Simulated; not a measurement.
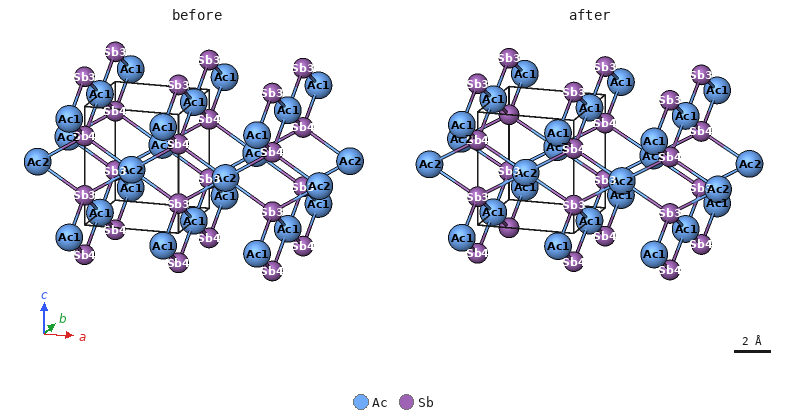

The structure of solid AcSb (built on the PtS type) (coarse preliminary run) before (left) and after (right) a relaxation, at one scale.

A ball-and-stick model of the cell of the calculation, repeated 2 × 1 × 1 with one cell outlined, seen slightly off an axis.

Theory: DFT PBEsol, scalar-relativistic, plane waves, PAW.

The input:
```yaml
crystal:
  lattice:
    - [5.5515059684, 0.0, 0.0]
    - [0.0, 5.5515059684, 0.0]
    - [0.0, 0.0, 6.9116379404]
  atoms:
    - { symbol: Ac, position: [0.0, 0.5, 0.0] }
    - { symbol: Ac, position: [0.5, 0.0, 0.5] }
    - { symbol: Sb, position: [0.0, 0.0, 0.25] }
    - { symbol: Sb, position: [0.0, 0.0, 0.75] }
basis:
  ecutwfc: 600
  ecutrho_ratio: 5
kpoints:
  mp_grid: { grid: [4, 4, 4] }
hamiltonian:
  xc: pbesol
scf:
  occupations: { method: gaussian, width: 0.05 }
output:
  forces: true
  stress: true
  eigenvalues: true
relax:
  f_tol: 0.04
  max_steps: 40
  cell: { stress_tol: 0.4, fix: [volume] }
```

> What changed between the two?

Over 3 accepted moves (4 points after the start) the energy falls by 16.8 meV per atom. All forces vanish by symmetry, so only the cell relaxes. Pressure: −1.11 GPa at the start and −1.11 GPa at the end. At 1 point the geometry stayed and the basis and grid were re-selected for the new cell (energy shift of less than 0.05 meV per atom at most each time). The atoms keep their places relative to the cell (all moves are under 0.005 Å). The drawn cell changes at constant volume: a = b 5.552 → 5.686 Å (+2.4 %), c 6.912 → 6.588 Å (−4.7 %). Among the contacts that change: Ac1–Sb3 3.270 → 3.286 Å. Bond angles that change, for instance: Sb3–Ac1–Sb4 63.8° → 60.2°, Sb3–Ac1–Sb3 116.2° → 119.8°, Ac1–Sb3–Ac1 116.2° → 119.8°. The space group stays P4_2/mmc (No. 131).

A run of the PBEsol fixed-volume relaxation behind this (4 atoms in its input) took 64 s of wall time on 4 threads of Arm Neoverse N1, with a peak memory of 1.3 GiB. Launch command: `dft run input.yaml --threads 4 --pin off --max-ram 4096MiB --backend cpu --events-out ev --progress --plain --runs-dir out`. The host was shared, and the program was a development build.
